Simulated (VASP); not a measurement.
GaBiSe₃: geometry relaxation (part 1 of 5)

GaBiSe₃ (5 atoms in the cell), computed with Kohn-Sham DFT of a periodic cell, PBE, VASP PAW PBE potentials, recommended (VASP 6.6.1).

The structure was built on a prototype by a generator; it need not be a known phase. The run did not end well.

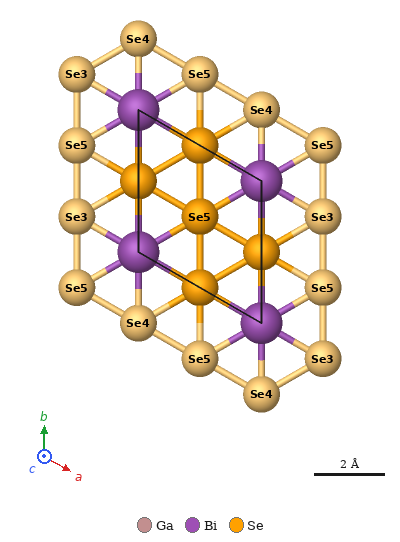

Figure 1. The structure as given in the input (ball-and-stick view of the cell of the calculation, along the c axis; neighbours outside the cell are drawn fainter; atoms are numbered from 1 in the order of the input). An atom can appear more than once, as a periodic image.

**INCAR**
```
SYSTEM = GaBiSe3
PREC     = Normal         ! precision mode
ENCUT    = 520            ! plane-wave cutoff, eV
EDIFF    = 1E-4           ! SCF threshold, eV
ISMEAR   = 0              ! smearing method
SIGMA    = 0.15           ! smearing width, eV
LREAL    = .False.        ! projectors in reciprocal space
LASPH    = .True.         ! aspherical terms in the spheres
NELM     = 60             ! most SCF steps
ALGO     = Fast           ! electronic algorithm
ISIF     = 3              ! what is computed and relaxed
LWAVE    = .False.        ! write WAVECAR
LCHARG   = .False.        ! write CHGCAR
GGA      = PE             ! functional
IBRION   = 2              ! ionic algorithm
NSW      = 24             ! ionic steps
EDIFFG   = -0.08          ! ionic threshold
```

**KPOINTS**
```
Automatic mesh
0
Gamma
  4 4 2
  0 0 0
```

**POSCAR**
```
GaBiSe3
1.0
    4.1090261000      0.0000000000      0.0000000000
   -2.0545130500      3.5585209900      0.0000000000
    0.0000000000      0.0000000000     10.3980871300
Ga Bi Se
1 1 3
Direct
    0.0000000000      0.0000000000      0.4165352200
    0.0000000000      0.0000000000      0.8381099500
    0.5000000000      0.0000000000      0.8194915700
    0.0000000000      0.5000000000      0.8194915700
    0.5000000000      0.5000000000      0.8194915700
```

Launch command:
```bash
cat potpaw_PBE.64/Ga_d/POTCAR potpaw_PBE.64/Bi_d/POTCAR potpaw_PBE.64/Se/POTCAR > POTCAR
mpirun -np 1 vasp_std > vasp.out
```

**OSZICAR**
```
N       E                     dE             d eps       ncg     rms          rms(c)
DAV:   1     0.570433307461E+03    0.57043E+03   -0.22379E+04   432   0.193E+03
DAV:   2     0.103322999655E+03   -0.46711E+03   -0.45985E+03   499   0.493E+02
DAV:   3     0.362256786703E+02   -0.67097E+02   -0.64392E+02   527   0.186E+02
DAV:   4     0.316755384986E+02   -0.45501E+01   -0.40695E+01   589   0.442E+01
DAV:   5     0.312815642325E+02   -0.39397E+00   -0.38707E+00   637   0.812E+00    0.393E+01
RMM:   6     0.325005240324E+02    0.12190E+01   -0.15094E+00   479   0.588E+00    0.213E+01
RMM:   7     0.324042566782E+02   -0.96267E-01   -0.85203E-01   521   0.622E+00    0.923E+00
RMM:   8     0.331656457715E+02    0.76139E+00   -0.51576E-01   542   0.471E+00    0.123E+00
RMM:   9     0.329810968500E+02   -0.18455E+00   -0.26461E-01   550   0.293E+00    0.192E+00
RMM:  10     0.331959945309E+02    0.21490E+00   -0.68487E-02   552   0.167E+00    0.628E-01
RMM:  11     0.331990036416E+02    0.30091E-02   -0.28794E-02   606   0.906E-01    0.257E-01
RMM:  12     0.331920092251E+02   -0.69944E-02   -0.13877E-02   541   0.563E-01    0.521E-01
RMM:  13     0.331981284829E+02    0.61193E-02   -0.60959E-03   519   0.397E-01    0.113E-01
RMM:  14     0.331980514287E+02   -0.77054E-04   -0.53668E-03   500   0.345E-01    0.455E-02
RMM:  15     0.331978329551E+02   -0.21847E-03   -0.22893E-03   405   0.205E-01    0.453E-02
RMM:  16     0.331976279099E+02   -0.20505E-03   -0.16981E-03   312   0.147E-01    0.579E-02
RMM:  17     0.331975984581E+02   -0.29452E-04   -0.10448E-03   292   0.121E-01    0.134E-02
RMM:  18     0.331975254884E+02   -0.72970E-04   -0.82265E-04   268   0.997E-02
   1 F= 0.33197525E+02 E0= 0.33234123E+02  d E =0.331975E+02
       N       E                     dE             d eps       ncg     rms          rms(c)
DAV:   1    -0.365575913865E+03   -0.39877E+03   -0.23746E+04   768   0.839E+02    0.940E+01
RMM:   2    -0.630834427573E+00    0.36495E+03   -0.16741E+03   616   0.264E+02    0.617E+01
RMM:   3     0.256568828942E+03    0.25720E+03   -0.50896E+02   561   0.126E+02    0.473E+01
RMM:   4     0.389631959146E+03    0.13306E+03   -0.25346E+02   563   0.863E+01    0.984E+00
RMM:   5     0.401936192467E+03    0.12304E+02   -0.87481E+01   597   0.598E+01    0.102E+01
RMM:   6     0.398085657437E+03   -0.38505E+01   -0.44350E+01   642   0.349E+01    0.505E+00
RMM:   7     0.398766074358E+03    0.68042E+00   -0.16837E+01   614   0.278E+01    0.683E+00
RMM:   8     0.401474493003E+03    0.27084E+01   -0.10737E+01   619   0.245E+01    0.315E+00
RMM:   9     0.401220214898E+03   -0.25428E+00   -0.78609E+00   634   0.214E+01    0.238E+00
RMM:  10     0.400873512253E+03   -0.34670E+00   -0.62851E+00   649   0.166E+01    0.107E+00
RMM:  11     0.400551752894E+03   -0.32176E+00   -0.21631E+00   642   0.146E+01    0.104E+00
RMM:  12     0.400340203384E+03   -0.21155E+00   -0.13766E+00   677   0.133E+01    0.841E-01
RMM:  13     0.400045629533E+03   -0.29457E+00   -0.22158E+00   656   0.122E+01    0.379E-01
RMM:  14     0.399914656154E+03   -0.13097E+00   -0.12459E+00   662   0.114E+01    0.288E-01
RMM:  15     0.399455754513E+03   -0.45890E+00   -0.44094E+00   661   0.108E+01    0.390E-01
RMM:  16     0.399299025430E+03   -0.15673E+00   -0.16347E+00   629   0.104E+01    0.471E-01
RMM:  17     0.398808078231E+03   -0.49095E+00   -0.45740E+00   592   0.997E+00    0.700E-01
RMM:  18     0.398686473677E+03   -0.12160E+00   -0.15296E+00   645   0.973E+00    0.576E-01
RMM:  19     0.398262850407E+03   -0.42362E+00   -0.44583E+00   646   0.920E+00    0.635E-01
RMM:  20     0.398087346067E+03   -0.17550E+00   -0.17530E+00   602   0.885E+00    0.660E-01
RMM:  21     0.397719195028E+03   -0.36815E+00   -0.36950E+00   562   0.859E+00    0.756E-01
RMM:  22     0.397527326872E+03   -0.19187E+00   -0.20977E+00   595   0.840E+00    0.801E-01
RMM:  23     0.397197836393E+03   -0.32949E+00   -0.33123E+00   561   0.816E+00    0.894E-01
RMM:  24     0.396981610172E+03   -0.21623E+00   -0.21595E+00   559   0.800E+00    0.971E-01
RMM:  25     0.396649335574E+03   -0.33227E+00   -0.33734E+00   556   0.784E+00    0.107E+00
RMM:  26     0.396417725545E+03   -0.23161E+00   -0.27086E+00   642   0.776E+00    0.107E+00
RMM:  27     0.396039076875E+03   -0.37865E+00   -0.43788E+00   665   0.751E+00    0.109E+00
RMM:  28     0.395724168279E+03   -0.31491E+00   -0.28238E+00   566   0.729E+00    0.122E+00
RMM:  29     0.395421880716E+03   -0.30229E+00   -0.30061E+00   553   0.710E+00    0.132E+00
RMM:  30     0.395202039438E+03   -0.21984E+00   -0.22508E+00   553   0.697E+00    0.139E+00
RMM:  31     0.395040489161E+03   -0.16155E+00   -0.15232E+00   579   0.687E+00    0.149E+00
RMM:  32     0.394740375546E+03   -0.30011E+00   -0.17501E+00   662   0.689E+00    0.181E+00
RMM:  33     0.394540878905E+03   -0.19950E+00   -0.13290E+00   603   0.681E+00    0.200E+00
RMM:  34     0.394513752600E+03   -0.27126E-01   -0.83189E-01   561   0.661E+00    0.196E+00
RMM:  35     0.394334910930E+03   -0.17884E+00   -0.12810E+00   564   0.658E+00    0.210E+00
RMM:  36     0.394221443608E+03   -0.11347E+00   -0.84679E-01   578   0.652E+00    0.217E+00
RMM:  37     0.394298771925E+03    0.77328E-01   -0.60247E-02   586   0.643E+00    0.209E+00
RMM:  38     0.394335870436E+03    0.37099E-01   -0.39660E-01   639   0.639E+00    0.197E+00
RMM:  39     0.394297172348E+03   -0.38698E-01   -0.18086E-01   584   0.631E+00    0.204E+00
RMM:  40     0.394230906184E+03   -0.66266E-01   -0.63332E-01   549   0.619E+00    0.210E+00
RMM:  41     0.394192234887E+03   -0.38671E-01   -0.29484E-01   552   0.612E+00    0.218E+00
RMM:  42     0.394230821515E+03    0.38587E-01   -0.22770E-01   561   0.601E+00    0.215E+00
RMM:  43     0.394225328151E+03   -0.54934E-02   -0.24410E-01   549   0.593E+00    0.219E+00
RMM:  44     0.394275228602E+03    0.49900E-01   -0.22214E-01   581   0.582E+00    0.216E+00
RMM:  45     0.394266607021E+03   -0.86216E-02   -0.42241E-01   579   0.579E+00    0.219E+00
RMM:  46     0.394318900879E+03    0.52294E-01    0.24429E-01   570   0.574E+00    0.218E+00
RMM:  47     0.394312438162E+03   -0.64627E-02   -0.31169E-01   586   0.568E+00    0.220E+00
RMM:  48     0.394335441540E+03    0.23003E-01    0.14589E-01   556   0.559E+00    0.223E+00
RMM:  49     0.394291531877E+03   -0.43910E-01   -0.46534E-01   545   0.550E+00    0.228E+00
RMM:  50     0.394246963894E+03   -0.44568E-01   -0.18055E-01   547   0.545E+00    0.236E+00
RMM:  51     0.394222304532E+03   -0.24659E-01   -0.58084E-01   546   0.535E+00    0.237E+00
RMM:  52     0.394001861312E+03   -0.22044E+00   -0.82206E-01   569   0.532E+00    0.256E+00
RMM:  53     0.393971694103E+03   -0.30167E-01   -0.37242E-01   548   0.521E+00    0.261E+00
RMM:  54     0.393945847125E+03   -0.25847E-01   -0.33476E-01   558   0.515E+00    0.266E+00
RMM:  55     0.393926938646E+03   -0.18908E-01   -0.34213E-01   537   0.508E+00    0.270E+00
RMM:  56     0.393843242574E+03   -0.83696E-01   -0.43637E-01   587   0.510E+00    0.281E+00
RMM:  57     0.393754508039E+03   -0.88735E-01   -0.39263E-01   583   0.509E+00    0.289E+00
RMM:  58     0.393673789161E+03   -0.80719E-01   -0.43781E-01   568   0.500E+00    0.297E+00
RMM:  59     0.393766364474E+03    0.92575E-01   -0.13527E-01   607   0.500E+00    0.301E+00
RMM:  60     0.393773555540E+03    0.71911E-02    0.89515E-03   599   0.494E+00
   2 F= 0.39377356E+03 E0= 0.39379824E+03  d E =0.360576E+03
       N       E                     dE             d eps       ncg     rms          rms(c)
DAV:   1    -0.181271372008E+03   -0.57504E+03   -0.92970E+03   596   0.560E+02    0.138E+02
RMM:   2     0.510832262828E+03    0.69210E+03   -0.29776E+01   673   0.555E+02    0.603E+01
RMM:   3     0.896946388421E+03    0.38611E+03    0.71293E+01   740   0.371E+02    0.221E+01
RMM:   4     0.975398882158E+03    0.78452E+02    0.69796E+01   795   0.150E+02    0.208E+01
RMM:   5     0.113483150732E+04    0.15943E+03    0.50781E+02   798   0.163E+02    0.128E+01
RMM:   6     0.117174406869E+04    0.36913E+02    0.27482E+02   798   0.137E+02    0.113E+01
RMM:   7     0.118529968442E+04    0.13556E+02    0.11488E+02   794   0.127E+02    0.562E+00
RMM:   8     0.127265088333E+04    0.87351E+02    0.64555E+02   806   0.168E+02    0.154E+01
RMM:   9     0.127860947375E+04    0.59586E+01    0.14805E+02   800   0.148E+02    0.267E+00
RMM:  10     0.129118138318E+04    0.12572E+02    0.13331E+02   800   0.140E+02    0.432E+00
RMM:  11     0.129956976615E+04    0.83884E+01    0.82159E+01   802   0.143E+02    0.330E+00
RMM:  12     0.129925288211E+04   -0.31688E+00    0.17930E+00   798   0.140E+02    0.788E-01
RMM:  13     0.129537642324E+04   -0.38765E+01   -0.37462E+01   796   0.136E+02    0.634E-01
RMM:  14     0.129169259860E+04   -0.36838E+01   -0.36206E+01   798   0.131E+02    0.460E-01
RMM:  15     0.128800606919E+04   -0.36865E+01   -0.36478E+01   796   0.129E+02    0.104E+00
RMM:  16     0.128452346497E+04   -0.34826E+01   -0.34623E+01   796   0.126E+02    0.181E+00
RMM:  17     0.128044964044E+04   -0.40738E+01   -0.40923E+01   796   0.124E+02    0.251E+00
RMM:  18     0.127679400232E+04   -0.36556E+01   -0.36814E+01   796   0.121E+02    0.261E+00
RMM:  19     0.127344383567E+04   -0.33502E+01   -0.33234E+01   796   0.119E+02    0.331E+00
RMM:  20     0.127095241803E+04   -0.24914E+01   -0.24970E+01   796   0.117E+02    0.336E+00
RMM:  21     0.126842080952E+04   -0.25316E+01   -0.25119E+01   795   0.116E+02    0.385E+00
RMM:  22     0.126640053280E+04   -0.20203E+01   -0.20155E+01   794   0.114E+02    0.394E+00
RMM:  23     0.126416813004E+04   -0.22324E+01   -0.22268E+01   796   0.114E+02    0.424E+00
RMM:  24     0.126243546794E+04   -0.17327E+01   -0.17345E+01   796   0.112E+02    0.427E+00
RMM:  25     0.126056509796E+04   -0.18704E+01   -0.18586E+01   796   0.111E+02    0.452E+00
RMM:  26     0.125929312783E+04   -0.12720E+01   -0.12606E+01   796   0.110E+02    0.458E+00
RMM:  27     0.125787100977E+04   -0.14221E+01   -0.14092E+01   795   0.109E+02    0.486E+00
RMM:  28     0.125662818341E+04   -0.12428E+01   -0.12418E+01   793   0.107E+02    0.499E+00
RMM:  29     0.125555827457E+04   -0.10699E+01   -0.10445E+01   794   0.107E+02    0.538E+00
RMM:  30     0.125498291644E+04   -0.57536E+00   -0.57265E+00   793   0.105E+02    0.575E+00
RMM:  31     0.125408536034E+04   -0.89756E+00   -0.90594E+00   794   0.105E+02    0.587E+00
RMM:  32     0.125330656224E+04   -0.77880E+00   -0.87494E+00   793   0.103E+02    0.574E+00
RMM:  33     0.125237484170E+04   -0.93172E+00   -0.93426E+00   794   0.103E+02    0.589E+00
RMM:  34     0.125156832570E+04   -0.80652E+00   -0.81697E+00   793   0.102E+02    0.600E+00
RMM:  35     0.125070362482E+04   -0.86470E+00   -0.87411E+00   794   0.101E+02    0.614E+00
RMM:  36     0.124987080603E+04   -0.83282E+00   -0.83361E+00   793   0.100E+02    0.628E+00
RMM:  37     0.124896033529E+04   -0.91047E+00   -0.95349E+00   794   0.997E+01    0.630E+00
RMM:  38     0.124810434091E+04   -0.85599E+00   -0.93633E+00   793   0.987E+01    0.644E+00
RMM:  39     0.124726230076E+04   -0.84204E+00   -0.85983E+00   794   0.982E+01    0.659E+00
RMM:  40     0.124645561244E+04   -0.80669E+00   -0.78914E+00   793   0.974E+01    0.677E+00
RMM:  41     0.124560698750E+04   -0.84862E+00   -0.88328E+00   794   0.969E+01    0.675E+00
RMM:  42     0.124468407590E+04   -0.92291E+00   -0.92436E+00   793   0.960E+01    0.692E+00
RMM:  43     0.124375300665E+04   -0.93107E+00   -0.93531E+00   794   0.957E+01    0.706E+00
RMM:  44     0.124304014021E+04   -0.71287E+00   -0.71387E+00   793   0.947E+01    0.721E+00
RMM:  45     0.124234791939E+04   -0.69222E+00   -0.69139E+00   794   0.943E+01    0.732E+00
RMM:  46     0.124156852940E+04   -0.77939E+00   -0.77907E+00   793   0.935E+01    0.750E+00
RMM:  47     0.124087699335E+04   -0.69154E+00   -0.74451E+00   794   0.930E+01    0.761E+00
RMM:  48     0.124031347407E+04   -0.56352E+00   -0.55258E+00   793   0.923E+01    0.773E+00
RMM:  49     0.123966645258E+04   -0.64702E+00   -0.68483E+00   794   0.919E+01    0.773E+00
RMM:  50     0.123907842846E+04   -0.58802E+00   -0.60160E+00   793   0.912E+01    0.779E+00
RMM:  51     0.123843350778E+04   -0.64492E+00   -0.66513E+00   794   0.908E+01    0.778E+00
RMM:  52     0.123792140693E+04   -0.51210E+00   -0.50941E+00   793   0.902E+01    0.795E+00
RMM:  53     0.123727481452E+04   -0.64659E+00   -0.64711E+00   792   0.899E+01    0.803E+00
RMM:  54     0.123672198132E+04   -0.55283E+00   -0.54985E+00   791   0.893E+01    0.814E+00
RMM:  55     0.123607761152E+04   -0.64437E+00   -0.64044E+00   791   0.890E+01    0.828E+00
RMM:  56     0.123550855006E+04   -0.56906E+00   -0.56753E+00   790   0.885E+01    0.835E+00
RMM:  57     0.123477168630E+04   -0.73686E+00   -0.71813E+00   791   0.882E+01    0.876E+00
RMM:  58     0.123423297362E+04   -0.53871E+00   -0.53604E+00   791   0.877E+01    0.886E+00
RMM:  59     0.123369558787E+04   -0.53739E+00   -0.56199E+00   791   0.874E+01    0.890E+00
RMM:  60     0.123325118918E+04   -0.44440E+00   -0.54970E+00   790   0.868E+01
   3 F= 0.12332512E+04 E0= 0.12332512E+04  d E =0.120005E+04
       N       E                     dE             d eps       ncg     rms          rms(c)
DAV:   1    -0.259354690588E+04   -0.38272E+04   -0.37896E+04   793   0.183E+02    0.112E+02
RMM:   2    -0.798804004735E+03    0.17947E+04   -0.14605E+03   666   0.282E+02    0.788E+01
RMM:   3     0.941019948800E+03    0.17398E+04    0.44741E+02   732   0.288E+02    0.285E+01
RMM:   4     0.161571689483E+04    0.67470E+03    0.15252E+03   764   0.332E+02    0.409E+01
RMM:   5     0.207045817977E+04    0.45474E+03    0.11099E+03   803   0.293E+02    0.215E+01
RMM:   6     0.264125410491E+04    0.57080E+03    0.20166E+03   789   0.404E+02    0.315E+01
RMM:   7     0.279594887895E+04    0.15469E+03    0.14128E+03   791   0.334E+02    0.292E+01
RMM:   8     0.298967409685E+04    0.19373E+03    0.12645E+03   814   0.323E+02    0.150E+01
RMM:   9     0.314094261926E+04    0.15127E+03    0.13552E+03   808   0.343E+02    0.613E+00
RMM:  10     0.325090726422E+04    0.10996E+03    0.11936E+03   808   0.358E+02    0.807E+00
RMM:  11     0.334099155404E+04    0.90084E+02    0.99126E+02   810   0.362E+02    0.757E+00
RMM:  12     0.341859656050E+04    0.77605E+02    0.82832E+02   807   0.374E+02    0.761E+00
RMM:  13     0.349114381914E+04    0.72547E+02    0.77990E+02   809   0.385E+02    0.102E+01
RMM:  14     0.355952027764E+04    0.68376E+02    0.72834E+02   814   0.395E+02    0.162E+01
RMM:  15     0.363173684178E+04    0.72217E+02    0.74671E+02   809   0.402E+02    0.185E+01
RMM:  16     0.370259415858E+04    0.70857E+02    0.72270E+02   808   0.406E+02    0.194E+01
RMM:  17     0.377195853244E+04    0.69364E+02    0.66743E+02   812   0.406E+02    0.219E+01
RMM:  18     0.382940394727E+04    0.57445E+02    0.56249E+02   810   0.406E+02    0.242E+01
RMM:  19     0.388020736669E+04    0.50803E+02    0.51348E+02   807   0.404E+02    0.263E+01
RMM:  20     0.392405295580E+04    0.43846E+02    0.51254E+02   806   0.406E+02    0.300E+01
RMM:  21     0.396855286323E+04    0.44500E+02    0.45229E+02   800   0.404E+02    0.313E+01
RMM:  22     0.400306325079E+04    0.34510E+02    0.36750E+02   798   0.402E+02    0.327E+01
RMM:  23     0.403443265847E+04    0.31369E+02    0.31680E+02   801   0.398E+02    0.336E+01
RMM:  24     0.405900808303E+04    0.24575E+02    0.24427E+02   786   0.395E+02    0.338E+01
RMM:  25     0.408692388120E+04    0.27916E+02    0.29264E+02   784   0.393E+02    0.345E+01
RMM:  26     0.410814018702E+04    0.21216E+02    0.23475E+02   784   0.391E+02    0.337E+01
RMM:  27     0.412613111202E+04    0.17991E+02    0.20894E+02   767   0.388E+02    0.333E+01
RMM:  28     0.413793171838E+04    0.11801E+02    0.16453E+02   770   0.386E+02    0.338E+01
RMM:  29     0.415098903475E+04    0.13057E+02    0.14246E+02   760   0.381E+02    0.343E+01
RMM:  30     0.415998411016E+04    0.89951E+01    0.10753E+02   770   0.380E+02    0.344E+01
RMM:  31     0.416870333773E+04    0.87192E+01    0.10620E+02   761   0.378E+02    0.341E+01
RMM:  32     0.417303207870E+04    0.43287E+01    0.26216E+01   762   0.375E+02    0.319E+01
RMM:  33     0.417456512228E+04    0.15330E+01    0.28050E+01   767   0.370E+02    0.322E+01
RMM:  34     0.417254011063E+04   -0.20250E+01   -0.73007E+00   765   0.366E+02    0.302E+01
RMM:  35     0.417051808787E+04   -0.20220E+01   -0.54415E+00   766   0.361E+02    0.295E+01
RMM:  36     0.416682325073E+04   -0.36948E+01   -0.47085E+01   764   0.357E+02    0.289E+01
RMM:  37     0.416277621629E+04   -0.40470E+01   -0.27513E+01   768   0.353E+02    0.280E+01
RMM:  38     0.415694148600E+04   -0.58347E+01   -0.97136E+01   762   0.349E+02    0.255E+01
RMM:  39     0.414679482536E+04   -0.10147E+02   -0.20925E+02   768   0.345E+02    0.217E+01
RMM:  40     0.413425292064E+04   -0.12542E+02   -0.21855E+02   773   0.337E+02    0.182E+01
RMM:  41     0.412865375480E+04   -0.55992E+01   -0.84953E+01   767   0.328E+02    0.186E+01
RMM:  42     0.411079836124E+04   -0.17855E+02   -0.24145E+02   784   0.328E+02    0.165E+01
RMM:  43     0.410470403798E+04   -0.60943E+01   -0.30637E+01   777   0.315E+02    0.160E+01
RMM:  44     0.409653138460E+04   -0.81727E+01   -0.64238E+01   778   0.311E+02    0.160E+01
RMM:  45     0.408962010208E+04   -0.69113E+01   -0.71305E+01   771   0.308E+02    0.163E+01
RMM:  46     0.408302141111E+04   -0.65987E+01   -0.66082E+01   763   0.305E+02    0.164E+01
RMM:  47     0.406689698391E+04   -0.16124E+02   -0.24975E+02   763   0.306E+02    0.137E+01
```

Cost: the PBE cell relaxation behind this (5 atoms in its input) lasted 9.3 min of wall time on one MPI rank of Intel Xeon Platinum 8488C (Sapphire Rapids). The host was shared with other jobs, which can slow a run.
